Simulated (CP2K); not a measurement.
# GFN2-xTB run of AlBH2O2 (SMILES O[B]1[O][AlH]1)

What is the vertical ionisation energy of AlBH2O2 at GFN2-xTB? Input form: an ASE script.

The results are computed with CP2K 2026.2.

2 further runs of the same task are left out: 2 set aside as unsound or not needed.

### Step 1. The molecule

AlBH2O2 has 6 atoms, charge 0, and is taken as a singlet. As SMILES, `O[B]1[O][AlH]1`. The shape comes from GFN2-xTB, which is rough for such elements, and wasn't checked as a minimum. This is one conformer, not always the lowest.

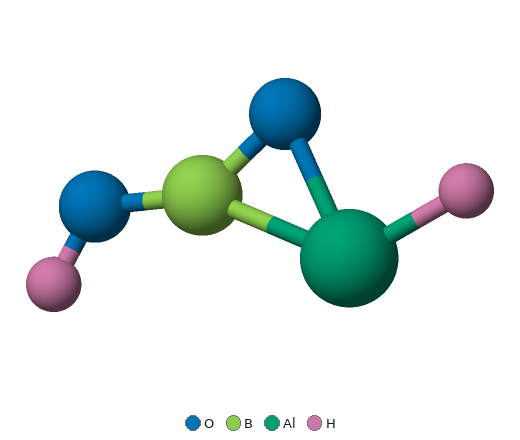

The structure, seen from a chosen angle (oxygen blue, boron green, aluminium teal, hydrogen pink).

### Step 2. Energy and forces at GFN2-xTB

job.py

```python
import numpy as np
from ase import Atoms
from ase.calculators.cp2k import CP2K

atoms = Atoms(['O', 'B', 'O', 'Al', 'H', 'H'],
              positions=[(1.147840, -0.733500, -1.206350),
                         (0.387940, -0.271160, -0.234780),
                         (0.256070, -0.331880, 1.043500),
                         (-1.143890, 0.813530, 0.524470),
                         (0.979610, -0.482080, -2.112050),
                         (-1.627560, 1.005090, 1.985220)])
atoms.set_cell([12.8, 11.7, 14.1])
atoms.center()
template = """
&FORCE_EVAL
 METHOD QS
 &DFT
  CHARGE 0
  MULTIPLICITY 1
  &QS
   METHOD XTB
   EPS_DEFAULT 1.0E-10
   &XTB
    GFN_TYPE TBLITE
    &TBLITE
     METHOD GFN2
    &END TBLITE
    CHECK_ATOMIC_CHARGES F
   &END XTB
  &END QS
  &POISSON
   PERIODIC NONE
   POISSON_SOLVER ANALYTIC
  &END POISSON
  &SCF
   SCF_GUESS ATOMIC
   EPS_SCF 1.0E-06
   MAX_SCF 150
   ADDED_MOS 8
   &DIAGONALIZATION
    ALGORITHM STANDARD
   &END DIAGONALIZATION
   &MIXING
    METHOD DIRECT_P_MIXING
    ALPHA 0.4
   &END MIXING
   &SMEAR ON
    METHOD FERMI_DIRAC
    ELECTRONIC_TEMPERATURE [K] 300
   &END SMEAR
  &END SCF
  &PRINT
   &MOMENTS
    PERIODIC F
    REFERENCE COM
    MAX_MOMENT 1
   &END MOMENTS
   &MO ON
    ENERGIES T
    OCCUPATION_NUMBERS T
    NDIGITS 6
    &EACH
     QS_SCF 0
    &END EACH
    ADD_LAST NUMERIC
   &END MO
   &HIRSHFELD OFF
   &END HIRSHFELD
  &END PRINT
 &END DFT
 &SUBSYS
 &END SUBSYS
&END FORCE_EVAL
"""
cp2k = CP2K(command="cp2k.psmp -s", label="mol", inp=template, basis_set=None, basis_set_file=None, potential_file=None, pseudo_potential=None, xc=None, cutoff=None, max_scf=None, charge=None, uks=False,
            force_eval_method=None, print_level="LOW", poisson_solver=None, stress_tensor=False)
atoms.calc = cp2k
print("E / eV:", round(atoms.get_potential_energy(), 6))
forces = atoms.get_forces()
print(np.array2string(forces, precision=5, suppress_small=True))
print("largest force / (eV/A): %.4f" % np.linalg.norm(forces, axis=1).max())
```

Started as:

```
$ OMP_NUM_THREADS=1 python job.py
```

What it wrote:

```text
E / eV: -312.633738
[[ 0.00828 -0.00521  0.01071]
 [-0.01008  0.01229 -0.00941]
 [-0.00793  0.00296  0.00322]
 [ 0.00936 -0.00785  0.01258]
 [-0.00199 -0.00071 -0.00958]
 [ 0.00236 -0.00148 -0.00751]]
largest force / (eV/A): 0.0185
```

mol.out:

```text
CP2K| version string:                                       CP2K version 2026.2
 CP2K| Input file name                                                   mol.inp

 GLOBAL| Basis set file name                                           BASIS_SET
 GLOBAL| Potential file name                                           POTENTIAL
 GLOBAL| Coordinate file name                                      __STD_INPUT__
 GLOBAL| Method name                                                        CP2K
 GLOBAL| Project name                                                        mol
 GLOBAL| Run type                                                   ENERGY_FORCE
 GLOBAL| FFT library                                                       FFTW3
 GLOBAL| Diagonalization library                                       ScaLAPACK
 GLOBAL| Global print level                                                  LOW
 GLOBAL| Total number of message passing processes                             1
 GLOBAL| Number of threads for this process                                    1
 GLOBAL| CPU model name           Intel(R) Xeon(R) Platinum 8259CL CPU @ 2.50GHz

 GENERATE|  Preliminary Number of Bonds generated:                             0
 GENERATE|  Achieved consistency in connectivity generation.

 *** WARNING in qs_kind_types.F:2330 :: Information provided in the input ***
 *** file regarding BASIS for KIND <O> will be ignored!                   ***

 *** WARNING in qs_kind_types.F:2330 :: Information provided in the input ***
 *** file regarding BASIS for KIND <B> will be ignored!                   ***

 *** WARNING in qs_kind_types.F:2330 :: Information provided in the input ***
 *** file regarding BASIS for KIND <Al> will be ignored!                  ***

 *** WARNING in qs_kind_types.F:2330 :: Information provided in the input ***
 *** file regarding BASIS for KIND <H> will be ignored!                   ***

[... 79 lines left out ...]
  *** SCF run converged in    19 steps ***
[... 2 lines left out ...]
  Repulsive potential energy:                                   0.07956152662798
[... 1 line left out ...]
  Self-consistent dispersion energy:                           -0.00222384207181
[... 2 lines left out ...]
  Electronic entropic energy:                                  -0.00000000000000
[... 2 lines left out ...]
  Total energy:                                               -11.48907898456931
[... 2 lines left out ...]
 TB_DIPOLE| Dipole type                                             non-periodic
[... 1 line left out ...]
 TB_DIPOLE| Moment [a.u.]          -0.28857792       0.44556425      -1.73380022
[... 1 line left out ...]
 TB_DIPOLE| Derivative [a.u.]       0.00000000       0.00000000       0.00000000
[... 13 lines left out ...]
 ENERGY| Total FORCE_EVAL ( QS ) energy [hartree]            -11.489078984569314

 -------------------------------------------------------------------------------
 -                                                                             -
 -                                T I M I N G                                  -
 -                                                                             -
 -------------------------------------------------------------------------------
 SUBROUTINE                       CALLS  ASD         SELF TIME        TOTAL TIME
                                MAXIMUM       AVERAGE  MAXIMUM  AVERAGE  MAXIMUM
 CP2K                                 1  1.0    0.061    0.061    0.153    0.153
 qs_forces                            1  2.0    0.000    0.000    0.073    0.073
 qs_energies                          1  3.0    0.000    0.000    0.070    0.070
 scf_env_do_scf                       1  4.0    0.000    0.000    0.063    0.063
 scf_env_do_scf_inner_loop           19  5.0    0.005    0.005    0.062    0.062
 qs_scf_new_mos                      19  6.0    0.000    0.000    0.047    0.047
 cp_dbcsr_plus_fm_fm_t               21  7.9    0.000    0.000    0.025    0.025
 calculate_dm_sparse                 20  7.0    0.000    0.000    0.025    0.025
 dbcsr_multiply_generic              21  8.9    0.001    0.001    0.019    0.019
 copy_dbcsr_to_fm                    39  7.4    0.001    0.001    0.012    0.012
 read_input                           1  2.0    0.007    0.007    0.011    0.011
 dbcsr_complete_redistribute         81  9.2    0.004    0.004    0.010    0.010
 make_m2s                            42  9.9    0.001    0.001    0.010    0.010
 eigensolver                         20  7.0    0.001    0.001    0.009    0.009
 qs_diis_b_step                      18  7.0    0.000    0.000    0.008    0.008
 -------------------------------------------------------------------------------

 -------------------------------------------------------------------------------
```

Wall time 1.9 s (1 thread of Intel Xeon Platinum 8259CL at 2.50GHz (Skylake/Cascade Lake), shared host); peak memory 0.19 GiB.

### Step 3. The doublet cation, same level

run.py

```python
import numpy as np
from ase import Atoms
from ase.calculators.cp2k import CP2K

atoms = Atoms(['O', 'B', 'O', 'Al', 'H', 'H'],
              positions=[(1.147840, -0.733500, -1.206350),
                         (0.387940, -0.271160, -0.234780),
                         (0.256070, -0.331880, 1.043500),
                         (-1.143890, 0.813530, 0.524470),
                         (0.979610, -0.482080, -2.112050),
                         (-1.627560, 1.005090, 1.985220)])
atoms.set_cell([12.8, 11.7, 14.1])
atoms.center()
cp2k_input = """
&FORCE_EVAL
  METHOD Quickstep
  &DFT
    CHARGE 1
    MULTIPLICITY 2
    LSD T
    ! Quickstep
    &QS
      METHOD XTB
      EPS_DEFAULT 1.0E-10
      &XTB
        GFN_TYPE TBLITE
        &TBLITE
          METHOD GFN2
        &END TBLITE
        CHECK_ATOMIC_CHARGES F
      &END XTB
    &END QS
    &POISSON
      PERIODIC NONE
      POISSON_SOLVER ANALYTIC
    &END POISSON
    &SCF
      SCF_GUESS ATOMIC
      EPS_SCF 1.0E-06
      MAX_SCF 150
      ADDED_MOS 4
      &DIAGONALIZATION
        ALGORITHM STANDARD
      &END DIAGONALIZATION
      &MIXING
        METHOD DIRECT_P_MIXING
        ALPHA 0.4
      &END MIXING
    &END SCF
    ! extra output
    &PRINT
      &MOMENTS
        PERIODIC F
        REFERENCE COM
        MAX_MOMENT 1
      &END MOMENTS
      &MO ON
        ENERGIES T
        OCCUPATION_NUMBERS T
        NDIGITS 6
        &EACH
          QS_SCF 0
        &END EACH
        ADD_LAST NUMERIC
      &END MO
      &HIRSHFELD OFF
      &END HIRSHFELD
    &END PRINT
  &END DFT
  ! structure
  &SUBSYS
  &END SUBSYS
&END FORCE_EVAL
"""
calculator = CP2K(command="cp2k.psmp -s", label="qs", inp=cp2k_input, basis_set=None, basis_set_file=None, potential_file=None, pseudo_potential=None, xc=None, cutoff=None, max_scf=None, charge=None, uks=False,
            force_eval_method=None, print_level="LOW", poisson_solver=None, stress_tensor=False)
atoms.calc = calculator
e = atoms.get_potential_energy()
f = atoms.get_forces()
print(f"energy = {e:.6f} eV")
print("forces (eV/angstrom):")
for s, v in zip(atoms.get_chemical_symbols(), f):
    print(f"{s:2s} {v[0]:10.5f} {v[1]:10.5f} {v[2]:10.5f}")
```

Started as:

```
$ OMP_NUM_THREADS=1 python run.py
```

What it wrote:

```text
energy = -300.237220 eV
forces (eV/angstrom):
O    -2.03024    1.37137    1.54592
B     3.72301   -2.82280   -0.36700
O    -1.35192    1.30685   -2.10251
Al   -0.45744    0.16694    1.46684
H     0.32530   -0.18009   -0.56648
H    -0.20870    0.15772    0.02322
```

qs.out:

```text
CP2K| version string:                                       CP2K version 2026.2
 CP2K| Input file name                                                    qs.inp

 GLOBAL| Basis set file name                                           BASIS_SET
 GLOBAL| Potential file name                                           POTENTIAL
 GLOBAL| Coordinate file name                                      __STD_INPUT__
 GLOBAL| Method name                                                        CP2K
 GLOBAL| Project name                                                         qs
 GLOBAL| Run type                                                   ENERGY_FORCE
 GLOBAL| FFT library                                                       FFTW3
 GLOBAL| Diagonalization library                                       ScaLAPACK
 GLOBAL| Global print level                                                  LOW
 GLOBAL| Total number of message passing processes                             1
 GLOBAL| Number of threads for this process                                    1
 GLOBAL| CPU model name           Intel(R) Xeon(R) Platinum 8259CL CPU @ 2.50GHz

 GENERATE|  Preliminary Number of Bonds generated:                             0
 GENERATE|  Achieved consistency in connectivity generation.

 *** WARNING in qs_kind_types.F:2330 :: Information provided in the input ***
 *** file regarding BASIS for KIND <O> will be ignored!                   ***

 *** WARNING in qs_kind_types.F:2330 :: Information provided in the input ***
 *** file regarding BASIS for KIND <B> will be ignored!                   ***

 *** WARNING in qs_kind_types.F:2330 :: Information provided in the input ***
 *** file regarding BASIS for KIND <Al> will be ignored!                  ***

 *** WARNING in qs_kind_types.F:2330 :: Information provided in the input ***
 *** file regarding BASIS for KIND <H> will be ignored!                   ***

[... 89 lines left out ...]
  *** SCF run converged in    21 steps ***
[... 2 lines left out ...]
  Repulsive potential energy:                                   0.07956152662798
[... 1 line left out ...]
  Self-consistent dispersion energy:                           -0.00173591581973
[... 2 lines left out ...]
  Electronic entropic energy:                                  -0.00000221329894
[... 2 lines left out ...]
  Total energy:                                               -11.03351530242971
[... 2 lines left out ...]
 TB_DIPOLE| Dipole type                                             non-periodic
[... 1 line left out ...]
 TB_DIPOLE| Moment [a.u.]          -1.08988762       0.97983605      -1.05575573
[... 1 line left out ...]
 TB_DIPOLE| Derivative [a.u.]       0.00000000       0.00000000       0.00000000
[... 23 lines left out ...]
 ENERGY| Total FORCE_EVAL ( QS ) energy [hartree]            -11.033515302429709

 -------------------------------------------------------------------------------
 -                                                                             -
 -                                T I M I N G                                  -
 -                                                                             -
 -------------------------------------------------------------------------------
 SUBROUTINE                       CALLS  ASD         SELF TIME        TOTAL TIME
                                MAXIMUM       AVERAGE  MAXIMUM  AVERAGE  MAXIMUM
 CP2K                                 1  1.0    0.074    0.074    0.197    0.197
 qs_forces                            1  2.0    0.000    0.000    0.108    0.108
 qs_energies                          1  3.0    0.000    0.000    0.105    0.105
 scf_env_do_scf                       1  4.0    0.000    0.000    0.098    0.098
 scf_env_do_scf_inner_loop           21  5.0    0.007    0.007    0.098    0.098
 qs_scf_new_mos                      21  6.0    0.000    0.000    0.077    0.077
 cp_dbcsr_plus_fm_fm_t               46  7.9    0.001    0.001    0.042    0.042
 calculate_dm_sparse                 44  7.0    0.000    0.000    0.041    0.041
 dbcsr_multiply_generic              46  8.9    0.002    0.002    0.031    0.031
 copy_dbcsr_to_fm                    84  7.5    0.001    0.001    0.018    0.018
 make_m2s                            92  9.9    0.001    0.001    0.017    0.017
 dbcsr_complete_redistribute        175  9.2    0.007    0.007    0.016    0.016
 eigensolver                         43  7.0    0.002    0.002    0.014    0.014
 qs_diis_b_step                      20  7.0    0.001    0.001    0.013    0.013
 cp_fm_syevd                         43  8.0    0.000    0.000    0.010    0.010
 -------------------------------------------------------------------------------

 -------------------------------------------------------------------------------
```

Run time: 2 s. Hardware: 1 thread of Intel Xeon Platinum 8259CL at 2.50GHz (Skylake/Cascade Lake), shared host; peak memory 0.19 GiB.

### Step 4. What came out

Level: GFN2-xTB.

```
                                                  quantity         value
                             singlet AlBH2O2: total energy  -11.48908 Eh
singlet AlBH2O2: dipole moment (from atomic charges alone)        4.61 D
                              singlet AlBH2O2: HOMO energy      -8.93 eV
                              singlet AlBH2O2: LUMO energy      -6.66 eV
                            singlet AlBH2O2: HOMO–LUMO gap       2.27 eV
                              doublet cation: total energy  -11.03352 Eh
        doublet cation: HOMO energy (highest over α and β)     -16.30 eV
         doublet cation: LUMO energy (lowest over α and β)     -15.84 eV
        vertical ionisation energy (to the doublet cation)     12.397 eV
```

What this shows: Removing an electron at fixed nuclei costs 12.40 eV (1196 kJ/mol). No empirical shift is applied, and without it xTB methods put this difference several eV too high. The dipole (singlet AlBH2O2) comes from point charges on the atoms alone, without atomic dipoles, so it is partial.
